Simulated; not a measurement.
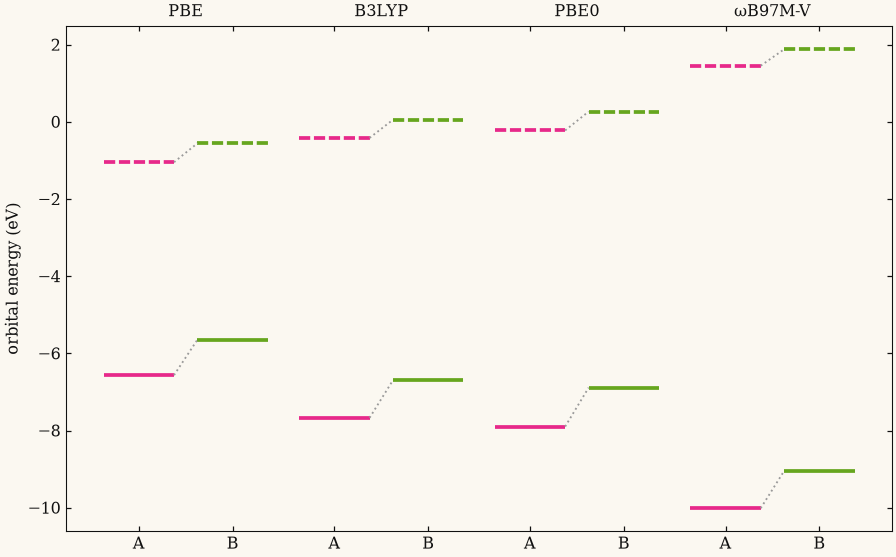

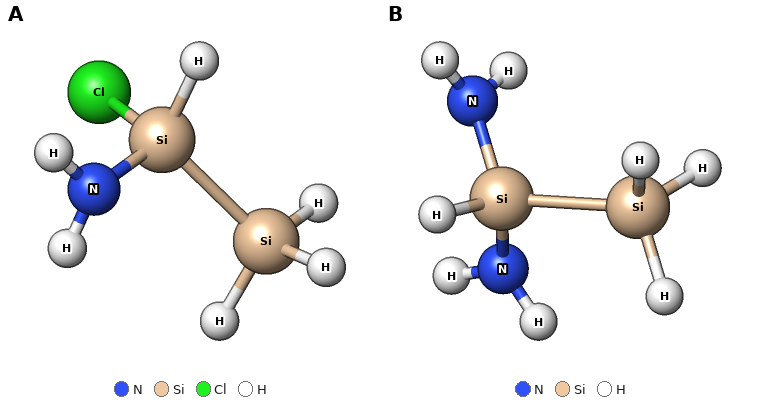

One change: A, Si₂NH₆Cl (SMILES N[Si@@H]([SiH3])Cl), becomes B, Si₂N₂H₈ (SMILES N[SiH](N)[SiH3]). Cl on Si is replaced by NH₂. HOMO (solid) and LUMO (dashed) computed in def2-TZVPP at PBE0-D4/def2-TZVP geometries, both minima by their frequencies, gas phase. Empty levels above zero depend strongly on the basis.

Question: What does the change do to HOMO and LUMO?

Answer: PBE: the HOMO rises by 0.92 eV, the LUMO rises by 0.49 eV, and the separation goes from 5.52 to 5.09 eV. B3LYP: the HOMO rises by 0.98 eV, the LUMO rises by 0.47 eV, and the separation goes from 7.25 to 6.75 eV. PBE0: the HOMO rises by 1.01 eV, the LUMO rises by 0.49 eV, and the separation goes from 7.67 to 7.15 eV. ωB97M-V: the HOMO rises by 0.97 eV, the LUMO rises by 0.43 eV, and the separation goes from 11.47 to 10.93 eV.

Question: Do the functionals agree on the effect?

Answer: They agree on the direction for both levels; the HOMO shift lies between 0.92 and 1.01 eV and the LUMO shift between 0.43 and 0.49 eV, while the separations themselves differ by up to 5.9 eV between functionals.
